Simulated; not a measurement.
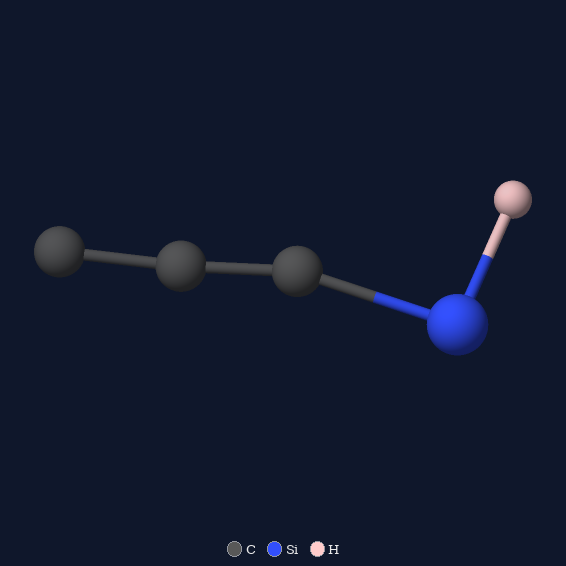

Every bond is drawn as one stick, whatever its order.

State: charge +1, singlet. The computed structure is the end point of a PBE-D4/def2-SVP optimisation. No frequency run is at hand to confirm it as a minimum.

What is the molecular formula?

C₃HSi⁺, 5 atoms: 3 carbon, 1 hydrogen and 1 silicon.

Count the bonded pairs by element.

2 C–C, 1 C–Si, 1 Si–H. Sticks follow a distance rule.

Run time: the calculation behind this (5 atoms in its input) took 7.5 s of wall time on 2 threads of AMD EPYC 7B13. The host was shared, so the time is rough. The program was a development build.
